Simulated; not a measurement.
# Relaxation around Hf on the C site in C

Hf on the C site in C, a crystal with space group Fd3̄m: neutral, in a supercell of 128 atoms. The atoms were relaxed with PBEsol.

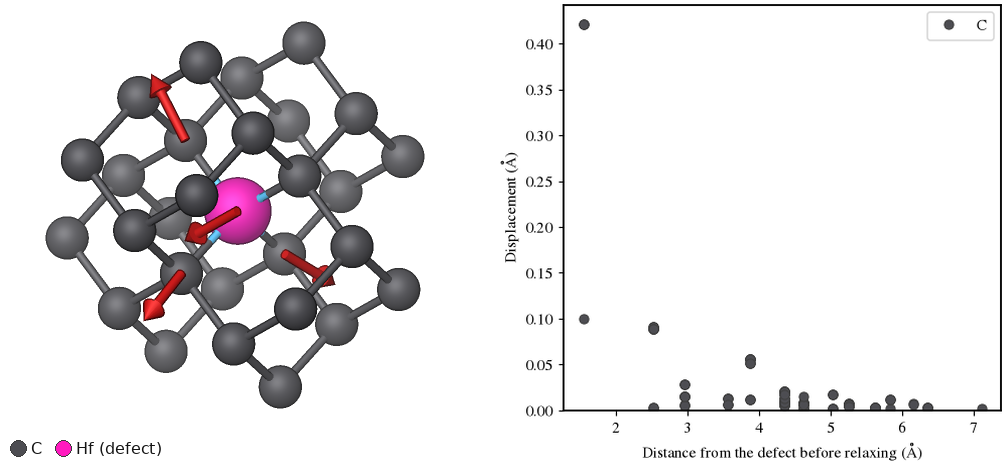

Left: the surroundings of the defect before relaxing, with arrows 3 times as long as the displacements. Right: how far each other atom moves.

The nearest neighbours of the Hf atom are four C. Their distance from it grows from 1.54 to 1.92 Å on average. They don't all do so alike: afterwards they lie between 1.87 and 2.08 Å away. Hf itself leaves the site's centre by 0.44 Å. The largest displacement of another atom is 0.42 Å; beyond 5.0 Å, half the shortest distance between a defect and its periodic image, no atom moves by more than 0.02 Å.

Run time: 2.7 min on 4 threads of Arm Neoverse V1, shared host (relaxation of atoms, PBEsol, HfC127, 128 atoms, k-mesh 1×1×1, cutoff 420 eV).
